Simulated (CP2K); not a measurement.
# BPH4F− (SMILES F[BH2-]P): GFN2-xTB

Aim: the vertical ionisation energy of BPH4F− at GFN2-xTB, from 2 runs. 

The calculation is run with CP2K 2026.2.

1 further run of the same task is left out (it didn't finish).

### Step 1. The structure to begin with

BPH4F−: 7 atoms, total charge -1, spin state singlet. SMILES: `F[BH2-]P`. Geometry: relaxed at GFN2-xTB. This is one conformer, not always the lowest.

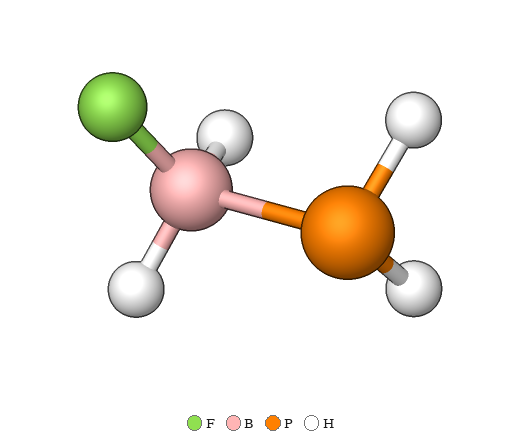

Viewed from a chosen angle; fluorine green, boron pink, phosphorus orange, hydrogen white.

### Step 2. A single-point energy at GFN2-xTB

molecule.xyz reads:

```xyz
7

F     -1.738560    -0.717540     0.312240
B     -0.596340    -0.303470    -0.416790
P      0.980010    -0.156390     0.845530
H     -0.305490    -1.148250    -1.237630
H     -0.797480     0.785350    -0.907670
H      0.647050     1.042340     1.450960
H      1.810810     0.497950    -0.046640
```

calc.inp reads:

```
&FORCE_EVAL
  METHOD Quickstep
  &DFT
    CHARGE -1
    &QS
      METHOD XTB
      EPS_DEFAULT 1.0E-10
      &XTB
        GFN_TYPE TBLITE
        &TBLITE
          METHOD GFN2
        &END TBLITE
        CHECK_ATOMIC_CHARGES F
      &END XTB
    &END QS
    &POISSON
      PERIODIC NONE
      POISSON_SOLVER ANALYTIC
    &END POISSON
    &SCF
      SCF_GUESS ATOMIC
      EPS_SCF 1.0E-07
      MAX_SCF 150
      ADDED_MOS 4
      &DIAGONALIZATION
        ALGORITHM STANDARD
      &END DIAGONALIZATION
      &MIXING
        METHOD DIRECT_P_MIXING
        ALPHA 0.4
      &END MIXING
      &SMEAR ON
        METHOD FERMI_DIRAC
        ELECTRONIC_TEMPERATURE [K] 300
      &END SMEAR
    &END SCF
    &PRINT
      &MOMENTS
        PERIODIC F
        REFERENCE COM
        MAX_MOMENT 1
      &END MOMENTS
      &MO ON
        ENERGIES T
        OCCUPATION_NUMBERS T
        NDIGITS 6
        &EACH
          QS_SCF 0
        &END EACH
        ADD_LAST NUMERIC
      &END MO
      &HIRSHFELD OFF
      &END HIRSHFELD
    &END PRINT
  &END DFT
  &SUBSYS
    &CELL
      ABC 19.5 18.2 18.7
      PERIODIC NONE
    &END CELL
    &TOPOLOGY
      COORD_FILE_NAME molecule.xyz
      COORD_FILE_FORMAT XYZ
      &CENTER_COORDINATES
      &END CENTER_COORDINATES
    &END TOPOLOGY
  &END SUBSYS
&END FORCE_EVAL

&GLOBAL
  PROJECT_NAME calc
  RUN_TYPE ENERGY
  PRINT_LEVEL MEDIUM
&END GLOBAL
```

Command:

```sh
$ OMP_NUM_THREADS=1 cp2k.psmp -i calc.inp -o calc.out
```

Output:

```text
CP2K| version string:                                       CP2K version 2026.2
[...]
 GLOBAL| Method name                                                        CP2K
[...]
 GLOBAL| Run type                                                         ENERGY
[...]
                             - Atoms:                                          7
[...]
                             - Spherical basis functions:                     21
[...]
 Number of electrons:                                                         20
[...]
  *** SCF run converged in    14 steps ***
[...]
  Fermi energy:                                                -0.04682174505485
[...]
 TB_DIPOLE| Moment [Debye]          0.97925423       0.32918691       1.02550693
 TB_DIPOLE| Derivative [a.u.]       0.00000000       0.00000000       0.00000000
[...]
 ENERGY| Total FORCE_EVAL ( QS ) energy [hartree]            -10.788359438464550
[...]
```

Wall time 0.42 s (1 thread of Arm Neoverse N1, shared host); peak memory 0.14 GiB.

### Step 3. Doublet neutral BPH4F, same level

molecule.xyz is that of step 2.

qs.inp reads:

```
&GLOBAL
   PROJECT qs
   RUN_TYPE ENERGY
   PRINT_LEVEL MEDIUM
&END
&FORCE_EVAL
   METHOD Quickstep
   &DFT
      MULTIPLICITY 2
      UNRESTRICTED_KOHN_SHAM T
      &QS
         METHOD XTB
         EPS_DEFAULT 1.0E-10
         &XTB
            GFN_TYPE TBLITE
            &TBLITE
               METHOD GFN2
            &END
            CHECK_ATOMIC_CHARGES F
         &END
      &END
      &POISSON
         PERIODIC NONE
         POISSON_SOLVER ANALYTIC
      &END
      &SCF
         SCF_GUESS ATOMIC
         EPS_SCF 1.0E-07
         MAX_SCF 150
         ADDED_MOS 4
         &DIAGONALIZATION
            ALGORITHM STANDARD
         &END
         &MIXING
            METHOD DIRECT_P_MIXING
            ALPHA 0.4
         &END
      &END
      &PRINT
         &MOMENTS
            PERIODIC F
            REFERENCE COM
            MAX_MOMENT 1
         &END
         &MO ON
            ENERGIES T
            OCCUPATION_NUMBERS T
            NDIGITS 6
            &EACH
               QS_SCF 0
            &END
            ADD_LAST NUMERIC
         &END
         &HIRSHFELD OFF
         &END
      &END
   &END
   &SUBSYS
      &CELL
         ABC 19.5 18.2 18.7
         PERIODIC NONE
      &END
      &TOPOLOGY
         COORD_FILE_NAME molecule.xyz
         COORD_FILE_FORMAT XYZ
         &CENTER_COORDINATES
         &END
      &END
   &END
&END
```

Command:

```sh
$ OMP_NUM_THREADS=1 cp2k.psmp -i qs.inp > qs.out 2>&1
```

Output:

```text
CP2K| version string:                                       CP2K version 2026.2
[...]
 GLOBAL| Method name                                                        CP2K
[...]
 GLOBAL| Run type                                                         ENERGY
[...]
                             - Atoms:                                          7
[...]
                             - Spherical basis functions:                     21
[...]
 Number of electrons:                                                         10
[...]
  *** SCF run converged in    17 steps ***
[...]
  Fermi energy:                                                -0.39253717590417
[...]
 TB_DIPOLE| Moment [Debye]          3.34077117       1.37343536       0.68375816
 TB_DIPOLE| Derivative [a.u.]       0.00000000       0.00000000       0.00000000
[...]
 ENERGY| Total FORCE_EVAL ( QS ) energy [hartree]            -10.512934031435163
[...]
```

Run time: 0.44 s. Hardware: 1 thread of Arm Neoverse N1, shared host; peak memory 0.14 GiB.

### Step 4. What came out

Level: GFN2-xTB.

| quantity | value |
| --- | --- |
| singlet BPH4F−: total energy | -10.78836 Eh |
| singlet BPH4F−: HOMO energy | -4.58 eV |
| singlet BPH4F−: LUMO energy | -0.38 eV |
| singlet BPH4F−: HOMO–LUMO gap | 4.20 eV |
| doublet neutral BPH4F: total energy | -10.51293 Eh |
| doublet neutral BPH4F: dipole moment (from atomic charges alone) | 3.68 D |
| doublet neutral BPH4F: HOMO energy (highest over α and β) | -10.90 eV |
| doublet neutral BPH4F: LUMO energy (lowest over α and β) | -10.46 eV |
| vertical detachment energy (to the doublet neutral) | 7.495 eV |

In words: Removing an electron at fixed nuclei costs 7.49 eV (723 kJ/mol). xTB total energies overstate such differences by several eV unless an empirical shift is taken off; none is applied here. The dipole (doublet neutral BPH4F) comes from point charges on the atoms alone, without atomic dipoles, so it is partial.
